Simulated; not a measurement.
# Run report: C₂F₃, single-point calculation

- system: C₂F₃, multiplicity 2, SMILES F[C]=C(F)F
- method: B2PLYP/6-31G*, ROKS, dispersion D3(BJ), sfX2C

The geometry comes from this level: PBE0-D4/def2-TZVP.

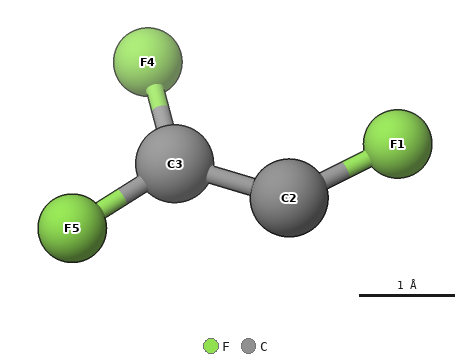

*The structure (ball-and-stick view, seen at a tilt; atoms are numbered from 1 in the order of the input).*

Input:
```yaml
crystal:
  periodic: [false, false, false]
  atoms:
    - {symbol: F, position_ang: [0.577720, -1.033470, 1.511080]}
    - {symbol: C, position_ang: [0.506940, 0.038840, 0.785720]}
    - {symbol: C, position_ang: [-0.126500, 0.247860, -0.343200]}
    - {symbol: F, position_ang: [-0.848620, -0.650470, -0.980670]}
    - {symbol: F, position_ang: [-0.109540, 1.397240, -0.972920]}
basis:
  gaussian:
    orbitals: "6-31G*"
    fitting: {mean_field: def2-universal-jkfit, correlation: def2-SVP-rifit.json}
magnetization: {spin_polarized: false, initial_magnetization: 1}
hamiltonian: {xc: {name: B2PLYP}, dispersion: {method: d3bj, functional: pbe0}, pseudopotentials: {relativity: scalar}}
correlation: {electrons: all}
```

Hardware: 1 thread of Arm Neoverse V1, 112 GiB of memory available, shared host.

Launched with:
```bash
dft run run.yaml --threads 1 --pin off --max-ram 3480MiB --events-out events.jsonl --progress --plain --runs-dir runs
```

Output:
```
Error: restricted open shells have singles, which a functional gives no weight; leave the orbitals' class out
```

Outcome:

```json
{"quantity": "outcome", "value": "refused by the program"}
```

What went wrong:

The program refused the input: “restricted open shells have singles, which a functional gives no weight; leave the orbitals' class out”

Time and hardware: the run behind this (5 atoms in its input) lasted 0.02 s of wall time on one thread of Arm Neoverse V1. The machine was shared, so the time is rough. The program was a development build.
